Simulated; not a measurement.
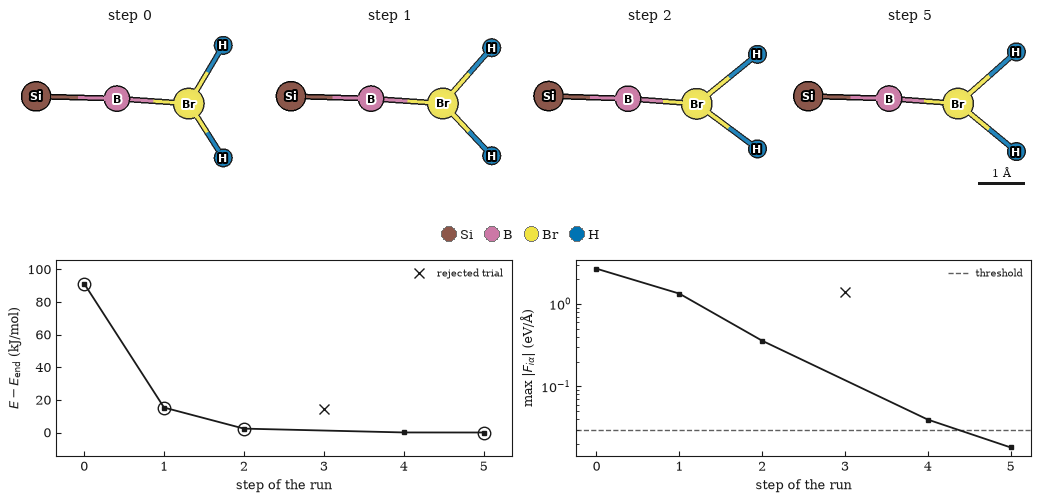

Frames of a relaxation of BSiH$_{2}$Br, marked on the history of the run. Style: ball-and-stick. Shown from a free direction.

Theory: RKS PBE-D4/def2-SVP.

Input file:
```yaml
crystal:
  periodic: [false, false, false]
  atoms:
    - {symbol: Si, position_ang: [1.722468, -1.865017, 1.149668]}
    - {symbol: B, position_ang: [0.647712, -0.622907, 0.337240]}
    - {symbol: Br, position_ang: [-0.815646, 0.478851, -0.053762]}
    - {symbol: H, position_ang: [-1.249754, 0.123479, -1.455675]}
    - {symbol: H, position_ang: [-0.303870, 1.898195, 0.006648]}
basis:
  gaussian: {orbitals: def2-SVP}
hamiltonian: {xc: pbe, dispersion: d4}
relax: {f_tol: 0.03, max_steps: 250}
```

Command:
```bash
dft run in.yaml --threads 2 --pin off --events-out ev --progress --plain --max-ram 4352MiB
```

Q: Describe the path.

A: The largest moves after the best rigid fit, 0.32 Å, are those of H4 and H5. Largest moves by element: H 0.32 Å, Br 0.23 Å, Si 0.18 Å, B 0.17 Å. Near-neighbour distances that change, for instance: Br3–H4 1.510 → 1.730 Å, B2–Br3 1.873 → 1.824 Å, Si1–B2 1.832 → 1.840 Å. Among the angles between lasting bonds that change: H4–Br3–H5 110.8° → 79.1°, B2–Br3–H4 106.3° → 119.7°. Over 4 accepted moves (5 points after the start) the energy falls by 91.3 kJ/mol. Largest force component: 2.7 eV/Å at the start, 0.018 eV/Å at the end. The line search rejected the trial step at point 3 of the run, counted from 0. Cost: 9 s on 2 threads of Arm Neoverse V1, on a shared host. From step 0 to 1: H atoms move most (0.19 Å), energy −76.0 kJ/mol. From step 1 to 2: H atoms move most (0.20 Å), energy −12.9 kJ/mol. From step 2 to 5: H atoms move most (0.06 Å), energy −2.38 kJ/mol.
